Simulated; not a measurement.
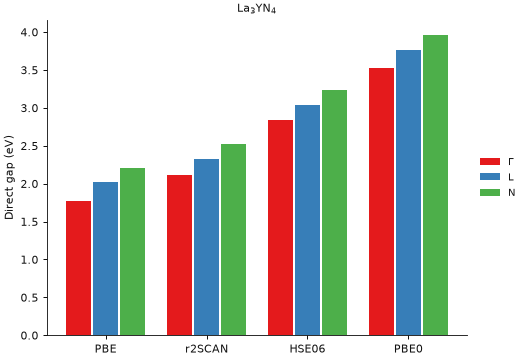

Direct gap at each named k point, by several methods on one cell of La3YN4 (ordered alloy on wurtzite lattice), space group Cm, 8 atoms in the primitive cell, relaxed with r2SCAN; a = 6.98 Å, b = 6.98 Å, c = 7.17 Å, α = 121.11°, β = 121.11°, γ = 34.27°. All runs are without spin-orbit coupling and carry no moments. In reduced coordinates of the cell that was run, L is (−0.5, 0, 0.5) and N is (−0.5, −0.5, 0). The smallest gap is indirect or lies off these points.

### Does PBE0 open these direct gaps by one amount over PBE?

The shifts are +1.76 eV at Γ, +1.74 eV at L and +1.75 eV at N, and at points that aren't plotted +1.93 eV (Z), +1.79 eV (R) and +1.99 eV (X): over the named points that both runs hold, a spread of 0.25 eV on a mean of 1.83 eV, so one shift describes them only roughly.

### How do the methods rank at Γ?

From low to high: PBE 1.77, r2SCAN 2.12, HSE06 2.84, PBE0 3.53 eV.

| method | program | Γ (eV) | L (eV) | N (eV) |
| --- | --- | --- | --- | --- |
| PBE | unnamed code | 1.77 | 2.02 | 2.21 |
| r2SCAN | unnamed code | 2.12 | 2.32 | 2.52 |
| HSE06 | unnamed code | 2.84 | 3.04 | 3.24 |
| PBE0 | unnamed code | 3.53 | 3.76 | 3.96 |

Settings. PBE: built-in PAW set, 6×6×4 k mesh, 420 eV cutoff, Fermi-Dirac smearing of 0.02 eV. r2SCAN: built-in PAW set, 6×6×4 k mesh, 500 eV cutoff, fixed occupations. HSE06: built-in PAW set, 4×4×4 k mesh, 420 eV cutoff, fixed occupations. PBE0: built-in PAW set, 4×4×4 k mesh, 420 eV cutoff, fixed occupations.

The cell was built by a generator and needn't be a form met in nature. r2SCAN, HSE06 and PBE0: the PAW data sets were made with another functional. PBE and r2SCAN: semilocal functionals put the empty 4f levels of La too low. LDA, GGA and most meta-GGA functionals understate gaps. HSE06 and PBE0: the k mesh is thin for exact exchange. Over all k points computed the smallest gap is 1.55 eV in PBE, 1.90 eV in r2SCAN, 2.58 eV in HSE06 and 3.27 eV in PBE0. In reduced coordinates of the cell that was run, Z is (0, 0, −0.5), R is (−0.5, 0, 0) and X is (−0.5, −0.5, 0.5).

Wall-clock times with 8 atoms in the input: PBE band structure, 31 s; r2SCAN single point, 48 s; PBE0 single point, 11 min; HSE06 single point, 12 min. They ran on 4 threads of Intel Xeon at 2.5 GHz (Skylake/Cascade Lake). Launch command: `dft run input.yaml --threads 4 --pin off --max-ram 6451MiB --backend cpu --events-out ev --progress --plain --runs-dir out`. The times give a sense of scale, and aren't a controlled comparison. The hosts were shared with other jobs. The program was a development build.
